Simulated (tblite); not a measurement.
# C4H9FOSi2: geometry relaxation (part 1 of 2)

C4H9FOSi2, computed with GFN2-xTB geometry optimisation, gas phase (tblite 0.8.0).

It belongs to a series of runs on one base structure; here: ring closed by a new C-C bond.

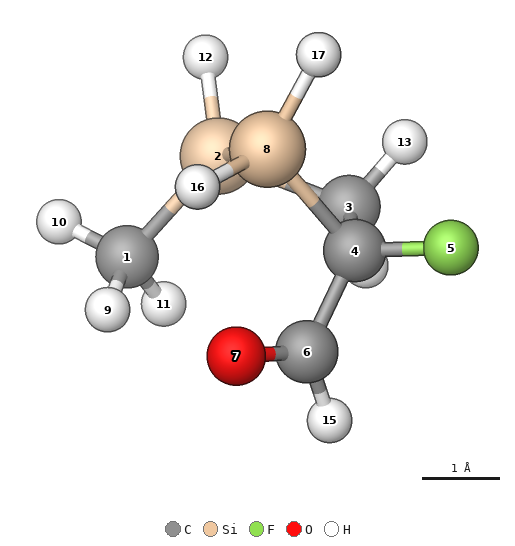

Figure 1. The starting structure (ball-and-stick view, seen at a tilt; atoms are numbered from 1 in the order of the input).

**Results in brief**

```tsv
quantity	value
outcome	converged
total energy	−689.8568 eV
hardware	1 CPU thread, shared host
wall time	1.5 s
peak memory	0.18 GiB
```

**The input**
```
{"job": {"kind": "relax", "xc": "GFN2-xTB", "basis": "xTB"}, "charge": 0, "multiplicity": 1}
C      1.959200     0.602200     1.015700
Si     1.005100    -0.891300     0.494100
C      0.003700    -0.524300    -1.000900
C     -1.262300     0.055600    -0.375800
F     -2.357200    -0.183600    -1.135800
C     -1.188300     1.472800     0.052900
O     -1.361100     1.696800     1.245500
Si    -1.093900    -1.052700     1.129000
H      1.351700     1.342800     1.577400
H      2.849800     0.291200     1.576400
H      2.325700     1.118500     0.086300
H      1.766000    -2.152300     0.451500
H     -0.276000    -1.483200    -1.512000
H      0.465600     0.190200    -1.719000
H     -0.987300     2.302400    -0.611600
H     -1.498000    -0.394200     2.376700
H     -1.709600    -2.379000     0.989100
```

The first line tells a small driver script what to run in tblite; the rest is the geometry in Å.

Launch command:
```bash
OMP_NUM_THREADS=1 python <driver script> task.json out
```

**The program's output**
```
step      E/eV     max force
  0    -688.51109    3.986
  1    -688.89266    2.716
  2    -689.00411    1.716
  3    -689.10498    0.997
  4    -689.23678    0.853
  5    -689.27646    0.544
  6    -689.31360    0.471
  7    -689.33997    0.404
  8    -689.36806    0.380
  9    -689.39418    0.408
 10    -689.41607    0.360
 11    -689.43203    0.290
 12    -689.44606    0.297
 13    -689.45740    0.298
 14    -689.46717    0.288
 15    -689.47805    0.272
 16    -689.49315    0.420
 17    -689.51432    0.647
 18    -689.53501    0.628
 19    -689.54807    0.328
 20    -689.55765    0.331
 21    -689.56955    0.625
 22    -689.58112    0.399
 23    -689.59508    0.370
 24    -689.60538    0.509
 25    -689.61810    0.486
 26    -689.63227    0.437
 27    -689.64578    0.361
 28    -689.64869    0.786
 29    -689.66052    0.332
 30    -689.66614    0.245
 31    -689.68575    0.353
 32    -689.69177    0.345
 33    -689.70449    0.306
 34    -689.71213    0.383
 35    -689.72057    0.366
 36    -689.73411    0.569
 37    -689.74590    0.361
 38    -689.76090    0.520
 39    -689.76618    0.538
 40    -689.77945    0.385
 41    -689.78317    0.430
 42    -689.78747    0.198
 43    -689.79139    0.193
 44    -689.79917    0.224
 45    -689.80337    0.247
 46    -689.81281    0.260
 47    -689.81919    0.163
 48    -689.82162    0.323
 49    -689.82460    0.166
 50    -689.82670    0.114
 51    -689.83010    0.147
 52    -689.83143    0.191
 53    -689.83261    0.120
 54    -689.83355    0.087
 55    -689.83464    0.061
 56    -689.83562    0.063
 57    -689.83634    0.066
 58    -689.83688    0.061
 59    -689.83732    0.046
 60    -689.83775    0.046
 61    -689.83827    0.061
 62    -689.83892    0.074
 63    -689.83969    0.086
 64    -689.84056    0.089
 65    -689.84139    0.081
 66    -689.84209    0.115
 67    -689.84272    0.094
 68    -689.84334    0.124
 69    -689.84387    0.059
 70    -689.84436    0.063
 71    -689.84482    0.055
 72    -689.84535    0.059
 73    -689.84606    0.060
 74    -689.84674    0.058
 75    -689.84729    0.048
 76    -689.84780    0.055
 77    -689.84832    0.057
 78    -689.84892    0.056
 79    -689.84965    0.068
 80    -689.85055    0.082
 81    -689.85159    0.107
 82    -689.85230    0.086
 83    -689.85280    0.086
 84    -689.85329    0.049
 85    -689.85353    0.025
 86    -689.85369    0.024
 87    -689.85382    0.023
 88    -689.85392    0.027
 89    -689.85401    0.022
 90    -689.85414    0.026
 91    -689.85431    0.030
 92    -689.85452    0.027
 93    -689.85474    0.039
 94    -689.85500    0.048
 95    -689.85532    0.045
 96    -689.85570    0.047
 97    -689.85603    0.039
 98    -689.85623    0.026
 99    -689.85637    0.043
100    -689.85647    0.025
101    -689.85659    0.020
102    -689.85665    0.013
103    -689.85667    0.011
104    -689.85670    0.013
105    -689.85673    0.016
106    -689.85677    0.013
107    -689.85679    0.009
```

**Trajectory as extended XYZ (Å, eV, eV/Å), 29 of the 108 frames kept, from step=0 to step=107**
```
17
Properties=species:S:1:pos:R:3:forces:R:3 step=0 energy=-688.51109
C     1.9592    0.6022    1.0157    0.9600   1.3800  -0.4310
Si    1.0051   -0.8913    0.4941    1.9790  -1.5250   0.9750
C     0.0037   -0.5243   -1.0009    0.0300   0.8400  -2.9430
C    -1.2623    0.0556   -0.3758    0.5210  -0.8420   0.0090
F    -2.3572   -0.1836   -1.1358   -1.0240   0.2170  -1.1640
C    -1.1883    1.4728    0.0529   -0.5020   0.1200   2.2690
O    -1.3611    1.6968    1.2455    0.4520   0.3820  -1.4550
Si   -1.0939   -1.0527    1.1290   -2.1490  -0.7780   3.2660
H     1.3517    1.3428    1.5774    0.5800  -0.6020  -0.2360
H     2.8498    0.2912    1.5764   -0.3960   0.4320   0.0050
H     2.3257    1.1185    0.0863   -0.1640  -0.2630   0.8960
H     1.7660   -2.1523    0.4515    0.1790   0.1990  -0.2080
H    -0.2760   -1.4832   -1.5120    0.2040   1.0160   0.0650
H     0.4656    0.1902   -1.7190   -0.3450  -0.6060  -0.1490
H    -0.9873    2.3024   -0.6116    0.0350   0.1760  -0.6600
H    -1.4980   -0.3942    2.3767   -0.2360  -0.4040  -0.0790
H    -1.7096   -2.3790    0.9891   -0.1220   0.2590  -0.1610
17
Properties=species:S:1:pos:R:3:forces:R:3 step=4 energy=-689.23678
C     1.9953    0.6215    0.9994    0.0010  -0.1950  -0.0930
Si    1.0232   -0.9382    0.5285    0.2080  -0.1830  -0.0530
C     0.0237   -0.4963   -1.0534   -0.1200   0.1260  -0.1090
C    -1.2612   -0.0043   -0.3669   -0.1630   0.3760   0.1760
F    -2.3916   -0.1506   -1.1973    0.3940   0.1500   0.1080
C    -1.2012    1.4576    0.0886    0.0930  -0.3130  -0.7880
O    -1.3393    1.7494    1.2383    0.0660   0.1910   0.4960
Si   -1.1483   -1.0924    1.2596   -0.0670   0.1340   0.0900
H     1.3877    1.3135    1.5714    0.0000   0.0030   0.0360
H     2.8485    0.3374    1.5946    0.2340   0.1480   0.1430
H     2.3412    1.1359    0.1086    0.1240   0.0560   0.0370
H     1.8183   -2.1752    0.4279    0.1250   0.1930  -0.1190
H    -0.2644   -1.4272   -1.5471    0.1400   0.1630  -0.2440
H     0.4588    0.1887   -1.7909   -0.2490  -0.1290   0.1030
H    -0.9975    2.2735   -0.6506   -0.1730  -0.5400  -0.1030
H    -1.5560   -0.3928    2.4512   -0.3570  -0.1370   0.2510
H    -1.7444   -2.3884    0.9776   -0.2580  -0.0440   0.0690
17
Properties=species:S:1:pos:R:3:forces:R:3 step=8 energy=-689.36806
C     2.0202    0.6023    0.9971    0.0710   0.0610   0.1200
Si    1.0344   -0.9630    0.5214   -0.0610   0.2390  -0.0030
C     0.0133   -0.4799   -1.0512    0.0860  -0.2130   0.1550
C    -1.2678   -0.0008   -0.3378    0.1570  -0.3430  -0.0130
F    -2.3523   -0.1119   -1.2089   -0.1800  -0.0320  -0.0280
C    -1.2011    1.4335    0.0796    0.0670   0.1220   0.3430
O    -1.3008    1.7794    1.2291    0.1710  -0.0450  -0.1660
Si   -1.1701   -1.0864    1.3082    0.0330   0.0020  -0.0960
H     1.4026    1.2932    1.5678   -0.0570  -0.0670  -0.0460
H     2.8827    0.3820    1.6187    0.0230  -0.0740  -0.0470
H     2.3707    1.1483    0.1226    0.0300  -0.1120   0.0220
H     1.8732   -2.1617    0.3931    0.0880   0.0730  -0.1070
H    -0.2447   -1.3833   -1.6057   -0.1250  -0.0640   0.0550
H     0.4193    0.1909   -1.8066   -0.0310   0.3120   0.2050
H    -1.0340    2.1783   -0.7063   -0.1160   0.1150  -0.3430
H    -1.6484   -0.4231    2.5260   -0.1100  -0.2610  -0.2160
H    -1.8041   -2.3857    0.9926   -0.0460   0.2860   0.1670
17
Properties=species:S:1:pos:R:3:forces:R:3 step=11 energy=-689.43203
C     2.0406    0.5995    1.0114   -0.0340  -0.0120  -0.0370
Si    1.0456   -0.9491    0.5143   -0.0130  -0.0440   0.2330
C     0.0112   -0.4946   -1.0388    0.0880   0.0720  -0.0850
C    -1.2553   -0.0169   -0.3224   -0.1720   0.0100  -0.1040
F    -2.3402   -0.0997   -1.2028   -0.1840  -0.0880   0.0150
C    -1.1851    1.4282    0.0775    0.0290  -0.1090  -0.2190
O    -1.2551    1.7877    1.2210    0.2170   0.1470  -0.1250
Si   -1.1728   -1.0740    1.3083    0.2240  -0.1520   0.0770
H     1.3968    1.2779    1.5614    0.0310   0.0620   0.0700
H     2.9089    0.3889    1.6250   -0.0400  -0.0960   0.0560
H     2.3900    1.1340    0.1339    0.0560   0.0210  -0.0700
H     1.9058   -2.1280    0.3593    0.0540   0.0150  -0.0870
H    -0.2492   -1.3749   -1.6268   -0.0510  -0.0700   0.0870
H     0.3853    0.2289   -1.7590    0.1240   0.1950   0.0360
H    -1.0762    2.1303   -0.7741   -0.1380   0.0840   0.1580
H    -1.7127   -0.4840    2.5223   -0.0990   0.0140  -0.0140
H    -1.8443   -2.3422    1.0292   -0.0940  -0.0510   0.0100
17
Properties=species:S:1:pos:R:3:forces:R:3 step=15 energy=-689.47805
C     2.0508    0.6001    1.0170   -0.0100  -0.0120   0.0400
Si    1.0512   -0.9502    0.5375   -0.0160   0.0520  -0.2270
C     0.0151   -0.4859   -1.0378   -0.0780   0.0350   0.1440
C    -1.2707   -0.0302   -0.3260    0.0100  -0.0030   0.0990
F    -2.3681   -0.1162   -1.1946    0.0220  -0.1730   0.0690
C    -1.1792    1.4142    0.0471   -0.0990   0.1470   0.1550
O    -1.1711    1.8127    1.1826    0.2360  -0.1180  -0.0640
Si   -1.1481   -1.0926    1.3247   -0.2660   0.0180  -0.0530
H     1.4067    1.2809    1.5687    0.1030   0.0560  -0.0140
H     2.9126    0.3755    1.6390   -0.0600  -0.0250   0.0070
H     2.4115    1.1254    0.1337   -0.0120  -0.0380   0.0710
H     1.9376   -2.1026    0.3204    0.0080  -0.0030  -0.0170
H    -0.2523   -1.3714   -1.6232    0.1450   0.1630   0.0030
H     0.3900    0.2808   -1.7208    0.0440  -0.1550   0.0250
H    -1.1331    2.1194   -0.7973   -0.1170   0.0700  -0.1660
H    -1.7714   -0.5188    2.5147    0.0540   0.0690  -0.0490
H    -1.8885   -2.3290    1.0539    0.0360  -0.0840  -0.0230
17
Properties=species:S:1:pos:R:3:forces:R:3 step=19 energy=-689.54807
C     2.0587    0.5927    1.0344    0.0330  -0.0260   0.0780
Si    1.0528   -0.9469    0.5244   -0.1320   0.0960   0.2840
C    -0.0016   -0.4458   -0.9991    0.1170  -0.1030  -0.0190
C    -1.3123   -0.0289   -0.3062    0.0430  -0.0690  -0.0390
F    -2.4078   -0.2140   -1.1500    0.0330  -0.0520  -0.0650
C    -1.1949    1.4252   -0.0006   -0.0030  -0.0900   0.1150
O    -0.9388    1.8271    1.1038    0.1500   0.0900   0.0630
Si   -1.1756   -1.1207    1.3300   -0.0710   0.0530  -0.1310
H     1.4580    1.3136    1.5825   -0.0740  -0.0520  -0.0610
H     2.8982    0.3350    1.6706    0.0700  -0.0330   0.0010
H     2.4474    1.1009    0.1532    0.0390  -0.0350   0.0590
H     1.9871   -2.0548    0.2471   -0.0830   0.0080   0.0070
H    -0.2097   -1.3172   -1.6147   -0.0970  -0.0130  -0.1390
H     0.4190    0.3191   -1.6461   -0.0820   0.1160  -0.1190
H    -1.2844    2.1189   -0.8582   -0.2100  -0.0780   0.0140
H    -1.8505   -0.5403    2.4876    0.0980   0.1500   0.0340
H    -1.9523   -2.3521    1.0809    0.1690   0.0390  -0.0820
17
Properties=species:S:1:pos:R:3:forces:R:3 step=23 energy=-689.59508
C     2.0645    0.5853    1.0547    0.0230   0.0060   0.0150
Si    1.0269   -0.9346    0.5698    0.0820  -0.0880  -0.2070
C     0.0108   -0.4434   -0.9972   -0.1120   0.0700  -0.0690
C    -1.3148   -0.0343   -0.3107    0.0360   0.0440  -0.0100
F    -2.4066   -0.2604   -1.1494    0.0810   0.1550  -0.0710
C    -1.2022    1.4204    0.0068    0.0830  -0.0180  -0.0260
O    -0.8419    1.8344    1.0825   -0.0590  -0.1840  -0.3160
Si   -1.2058   -1.1120    1.3099    0.1530   0.0320   0.2100
H     1.4598    1.3193    1.5775    0.0210  -0.0210   0.0760
H     2.9042    0.3119    1.6833    0.0060   0.0380   0.0890
H     2.4627    1.0832    0.1730    0.0300  -0.0700  -0.0110
H     1.9638   -2.0379    0.2393   -0.1590   0.0650   0.0970
H    -0.2112   -1.2994   -1.6370    0.0220   0.0160   0.0460
H     0.4127    0.3357   -1.6508   -0.0560  -0.0160   0.0930
H    -1.3789    2.1056   -0.8492   -0.1950  -0.0700   0.1620
H    -1.8295   -0.4947    2.4792    0.0240   0.0570  -0.0320
H    -1.9213   -2.3672    1.0580    0.0200  -0.0140  -0.0460
17
Properties=species:S:1:pos:R:3:forces:R:3 step=27 energy=-689.64578
C     2.0814    0.5710    1.0868    0.0270  -0.0170   0.0080
Si    1.0136   -0.9193    0.5728    0.0470   0.2480  -0.0820
C     0.0043   -0.4273   -0.9988    0.0990  -0.1020   0.0890
C    -1.3189   -0.0452   -0.3154   -0.0710  -0.1060  -0.0210
F    -2.3960   -0.2785   -1.1652   -0.0880   0.0680  -0.0570
C    -1.1993    1.3960   -0.0267   -0.3290  -0.0150   0.0930
O    -0.6965    1.8147    0.9854    0.0860   0.0820   0.0310
Si   -1.1934   -1.1064    1.3336   -0.0290  -0.0280  -0.1630
H     1.4790    1.3193    1.5946    0.0990  -0.0290   0.0010
H     2.9110    0.2912    1.7304   -0.0820   0.0030   0.0250
H     2.5004    1.0391    0.1978    0.0270   0.0100   0.0520
H     1.9200   -2.0083    0.2349    0.1440  -0.3310  -0.0030
H    -0.2048   -1.2703   -1.6546    0.0600  -0.0530  -0.0260
H     0.3938    0.3771   -1.6206    0.0380   0.0230  -0.0520
H    -1.5793    2.0689   -0.8132   -0.0900   0.0850  -0.0060
H    -1.8284   -0.4363    2.4644   -0.0130  -0.0100   0.0040
H    -1.8940   -2.3737    1.0335    0.0740   0.1730   0.1060
17
Properties=species:S:1:pos:R:3:forces:R:3 step=31 energy=-689.68575
C     2.0998    0.5656    1.1064    0.0410  -0.0190  -0.0050
Si    1.0301   -0.8974    0.5615   -0.0560  -0.2010  -0.0850
C     0.0073   -0.4246   -1.0055   -0.0160   0.0250  -0.0360
C    -1.3341   -0.0553   -0.3359    0.0130   0.1300  -0.0510
F    -2.4064   -0.2742   -1.1939   -0.0400  -0.1030  -0.0290
C    -1.2538    1.3815   -0.0240    0.2330   0.2630   0.0310
O    -0.6289    1.8096    0.9202   -0.2380  -0.0730  -0.1140
Si   -1.1789   -1.0880    1.3210    0.0680   0.0660   0.0380
H     1.5077    1.3202    1.6095   -0.0150   0.0480  -0.0120
H     2.9016    0.2711    1.7709    0.0930  -0.0540   0.0370
H     2.5344    1.0202    0.2220    0.1370   0.1020   0.0260
H     1.8941   -2.0566    0.2518   -0.0500   0.0200   0.0540
H    -0.1837   -1.2712   -1.6667    0.0680   0.0340   0.0270
H     0.3891    0.3930   -1.6192    0.0030  -0.0600  -0.0520
H    -1.7238    2.0659   -0.7577   -0.1450  -0.0760   0.1380
H    -1.8083   -0.3928    2.4448   -0.0180  -0.0610  -0.0550
H    -1.8532   -2.3550    1.0344   -0.0790  -0.0400   0.0870
17
Properties=species:S:1:pos:R:3:forces:R:3 step=34 energy=-689.71213
C     2.1256    0.5563    1.1244    0.0110  -0.0670  -0.0410
Si    1.0438   -0.9026    0.5423   -0.0520   0.2160  -0.0010
C     0.0051   -0.4192   -1.0208    0.1020   0.0120   0.0040
C    -1.3424   -0.0448   -0.3676    0.0840  -0.0070  -0.0080
F    -2.4145   -0.2767   -1.2275    0.0800  -0.1020   0.0860
C    -1.2912    1.3850   -0.0275   -0.0370  -0.0920  -0.3700
O    -0.5949    1.8071    0.8609   -0.0190   0.2070   0.2310
Si   -1.1531   -1.0566    1.3104   -0.0940  -0.1290  -0.0180
H     1.5316    1.3223    1.6197    0.0440  -0.1180  -0.1010
H     2.9076    0.2464    1.8135   -0.0170  -0.0210  -0.0990
H     2.5891    1.0176    0.2525    0.0860  -0.0020   0.1470
H     1.8588   -2.1043    0.2808    0.0020   0.0380   0.0030
H    -0.1557   -1.2723   -1.6795   -0.0400   0.0270   0.0010
H     0.3818    0.3998   -1.6312    0.0730  -0.0160  -0.1070
H    -1.8845    2.0512   -0.6824   -0.0960   0.0220   0.1650
H    -1.7909   -0.3596    2.4215   -0.0610  -0.0040   0.0170
H    -1.8231   -2.3375    1.0503   -0.0650   0.0360   0.0900
17
Properties=species:S:1:pos:R:3:forces:R:3 step=38 energy=-689.76090
C     2.1743    0.5284    1.1366    0.0430   0.0680  -0.0030
Si    1.0551   -0.8775    0.5214    0.0170  -0.0170  -0.1100
C     0.0287   -0.4062   -1.0540    0.0290   0.0030  -0.0580
C    -1.3212   -0.0269   -0.4184    0.0780  -0.0150   0.0710
F    -2.3976   -0.3131   -1.2513    0.0670  -0.0630   0.0040
C    -1.3372    1.3928   -0.0575    0.0000   0.1130   0.5080
O    -0.5915    1.8562    0.7848   -0.1950  -0.0670  -0.3520
Si   -1.1434   -1.0282    1.2940    0.0280   0.0620   0.0060
H     1.5658    1.2931    1.6048   -0.0250   0.0310   0.0970
H     2.9250    0.2013    1.8470   -0.0450  -0.1200   0.0710
H     2.7012    1.0226    0.3280    0.0500  -0.0690  -0.1820
H     1.8089   -2.1417    0.3216   -0.0340   0.1700  -0.0190
H    -0.1296   -1.2677   -1.7034   -0.0140  -0.0120   0.0390
H     0.3907    0.4028   -1.6871    0.1350  -0.0130  -0.0170
H    -2.1196    2.0154   -0.5299    0.0270  -0.0630  -0.0120
H    -1.7957   -0.3295    2.3978   -0.0410   0.0440  -0.0140
H    -1.8210   -2.3097    1.1051   -0.1200  -0.0510  -0.0310
17
Properties=species:S:1:pos:R:3:forces:R:3 step=42 energy=-689.78747
C     2.1995    0.5287    1.1355   -0.0580  -0.0410   0.0160
Si    1.0624   -0.8548    0.4967   -0.0310   0.0240   0.1710
C     0.0454   -0.3920   -1.0694   -0.0470   0.0490   0.0480
C    -1.3033   -0.0229   -0.4200   -0.0380   0.0510  -0.0370
F    -2.3739   -0.3504   -1.2445   -0.0050   0.0150  -0.0210
C    -1.3745    1.3935   -0.0380   -0.0670  -0.0510  -0.1620
O    -0.6001    1.8941    0.7458    0.0390   0.0700   0.0360
Si   -1.1428   -1.0257    1.2930    0.0160  -0.0450   0.0230
H     1.5864    1.2871    1.6150    0.1150   0.0650  -0.0520
H     2.9133    0.1572    1.8661   -0.0220  -0.0020  -0.0540
H     2.7538    1.0043    0.3270   -0.0420  -0.0630   0.0910
H     1.8023   -2.1136    0.3168    0.0830  -0.0470  -0.0580
H    -0.1220   -1.2637   -1.7028    0.0040   0.0310   0.0010
H     0.4319    0.4044   -1.7071   -0.0580  -0.0180   0.0300
H    -2.2000    1.9863   -0.4856    0.0340  -0.1680   0.0990
H    -1.8237   -0.3185    2.3841    0.0540   0.0080  -0.0840
H    -1.8617   -2.3019    1.1267    0.0250   0.1220  -0.0460
17
Properties=species:S:1:pos:R:3:forces:R:3 step=46 energy=-689.81281
C     2.2229    0.5101    1.1571    0.0220   0.0120   0.0410
Si    1.0603   -0.8328    0.5050    0.0670  -0.1070  -0.1460
C     0.0546   -0.3724   -1.0749    0.0590  -0.0610   0.0110
C    -1.2982   -0.0107   -0.4481    0.0000  -0.1290   0.0170
F    -2.3536   -0.3791   -1.2707   -0.0810  -0.0090  -0.0010
C    -1.4224    1.3838   -0.0442    0.1640   0.0280   0.1080
O    -0.5965    1.9354    0.6581   -0.2020  -0.0040  -0.1640
Si   -1.1231   -1.0073    1.2908   -0.1190   0.1270  -0.1270
H     1.6457    1.3036    1.6179    0.0240   0.0780   0.0110
H     2.9043    0.1027    1.8959    0.0300   0.0060   0.0550
H     2.8186    0.9553    0.3656    0.0020  -0.0320  -0.0330
H     1.7850   -2.1084    0.3153    0.0270   0.0400  -0.0170
H    -0.1071   -1.2467   -1.7080    0.0380   0.0030   0.0400
H     0.4417    0.4144   -1.7222   -0.0310   0.0540   0.0680
H    -2.3549    1.8879   -0.3637    0.0650  -0.0030   0.0950
H    -1.8161   -0.2688    2.3400   -0.0110   0.0680   0.0950
H    -1.8681   -2.2551    1.1256   -0.0530  -0.0710  -0.0530
17
Properties=species:S:1:pos:R:3:forces:R:3 step=50 energy=-689.82670
C     2.2386    0.5005    1.1730    0.0270  -0.0040  -0.0070
Si    1.0679   -0.8282    0.4967   -0.0350   0.0240   0.0520
C     0.0657   -0.3637   -1.0755   -0.0320  -0.0160  -0.0570
C    -1.2942   -0.0185   -0.4592    0.0170   0.0590  -0.0480
F    -2.3462   -0.3962   -1.2848   -0.0150  -0.0210   0.0500
C    -1.4481    1.3692   -0.0414   -0.0230   0.0160  -0.0380
O    -0.6174    1.9759    0.6010    0.0270  -0.0180  -0.0250
Si   -1.1310   -0.9847    1.2780   -0.0710  -0.0370   0.0290
H     1.6942    1.3263    1.6203   -0.0190  -0.0330  -0.0160
H     2.8982    0.0702    1.9198    0.0160   0.0470   0.0470
H     2.8572    0.9141    0.3817    0.0360  -0.0150  -0.0200
H     1.7941   -2.0969    0.3019    0.0470  -0.0220  -0.0190
H    -0.0913   -1.2358   -1.7076    0.0570  -0.0860  -0.0480
H     0.4466    0.4259   -1.7217   -0.0190   0.0770   0.0630
H    -2.4300    1.8139   -0.2847   -0.0170   0.0290   0.0280
H    -1.8195   -0.2324    2.3267    0.0250   0.0190   0.0390
H    -1.8918   -2.2277    1.1154   -0.0200  -0.0180  -0.0290
```

Hardware: one thread of Arm Neoverse N1. The machine was shared with other jobs.
